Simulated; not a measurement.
Input file:

```
crystal:
  periodic: [false, false, false]
  atoms:
    - {symbol: Te, position_ang: [-1.983873, -1.179629, -0.778965]}
    - {symbol: Te, position_ang: [0.319802, -0.599292, 0.759876]}
    - {symbol: Te, position_ang: [1.664071, 1.778921, 0.019079]}
basis:
  gaussian: {orbitals: def2-TZVPD, initial_orbitals: start.molden}
total_charge: -2
hamiltonian: {xc: pbe0, dispersion: d4}
scf: {omitted_lower_state_checks: [starts]}
output: {orbitals: {seedname: orbitals}}
```

Launched as:

```sh
dft run in.yaml --threads 4 --pin off --events-out ev --progress --plain --max-ram 3916MiB
```

Geometry: B3LYP-D4/def2-SVPD; core potentials replace the inner electrons of Te; the highest occupied orbital lies above zero, a sign that basis and functional describe the outermost electron poorly.

Level of theory: RKS PBE0-D4/def2-TZVPD.

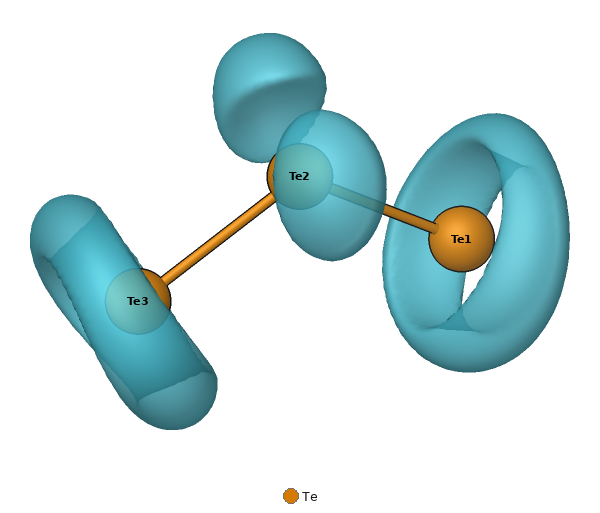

Te3 (charge −2). Isosurface of the ELF at 0.8 (cyan), seen at a tilt. Only the valence region is drawn (cores and ρ < 0.01 e/Å³ removed).

What do the ELF domains correspond to?

The surface consists of two rings or bowls of non-bonding electrons around Te and two lobes on Te, pointing away from the bonds (lone pairs).

Values along some short contacts:
Te–Te (2.83 Å): the ELF peaks at about 0.65 between the atoms.

Time and hardware: the PBE0-D4/def2-TZVPD single point behind this (3 atoms in its input) needed 3.1 s of wall time on 4 threads of Arm Neoverse V1. The host was shared with other jobs. The program was a development build.
